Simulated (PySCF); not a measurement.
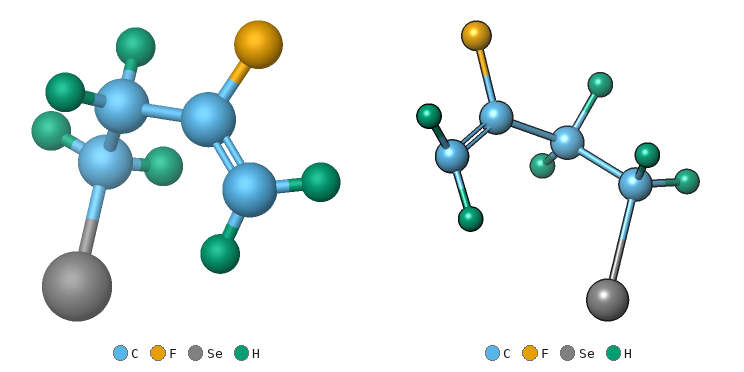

Both panels show the same species.

Charge −1, singlet. Geometry: a frame of a GFN2-xTB molecular-dynamics simulation, not a minimum.

Identify the structure.

It has 12 atoms: 4 carbon, 6 hydrogen, 1 fluorine and 1 selenium (C4H6FSe(-)). Its SMILES string is `C=C(F)CC[Se-]`. It has no ring. Among its groups: alkene, C–F bond. Coordination, clear cases only: 1 C trigonal planar; 1 C tetrahedral.

Run time: the PBE0/pcSseg-1 NMR shielding run behind this (12 atoms in its input) took 63 s on one thread (processor not recorded).
